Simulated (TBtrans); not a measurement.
# Eigenchannels: Au chain with one Cl atom in line

The transmission of an Au chain with one Cl atom in line is taken apart here into eigenchannels, independent ways through the junction (LDA in SIESTA and TBtrans, SZP basis). They are numbered by size at each energy, so that one number can stand for different waves at different energies. Spin–orbit coupling is left out. Both spins are treated alike.

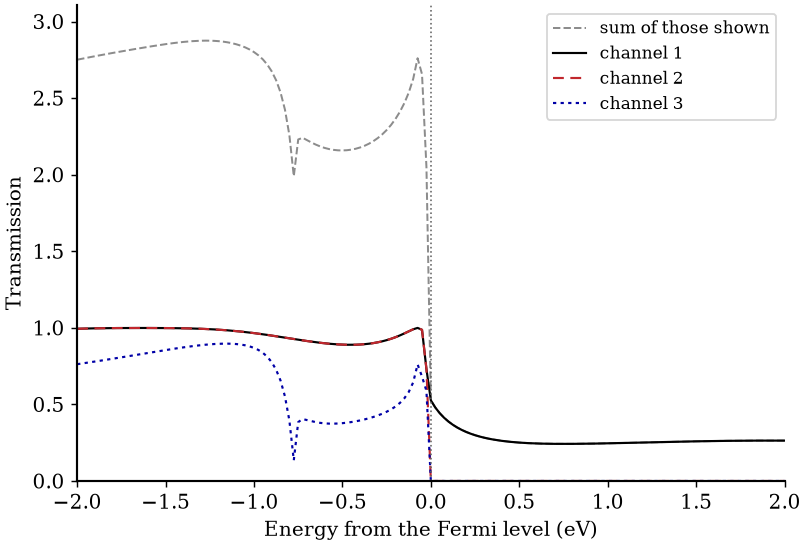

At the Fermi level channel 1, channel 2 and channel 3 pass 0.53, 0.00 and 0.00 of an electron wave for each spin; at low temperature practically all the current takes one of them. In this window channel 2 passes more than a tenth only up to −0.03 eV. The leads are straight, evenly spaced chains, which a free chain of such atoms needn't be.

Values given without a source come from calculations.

Run time: 1 s on 4 MPI ranks of Arm Neoverse V1, shared host (TBtrans, transmission, LDA, Au10Cl, 11 atoms, k-mesh 1×1×2, basis SZP, transverse mesh 1×1). The earlier runs whose files it reads are not counted.
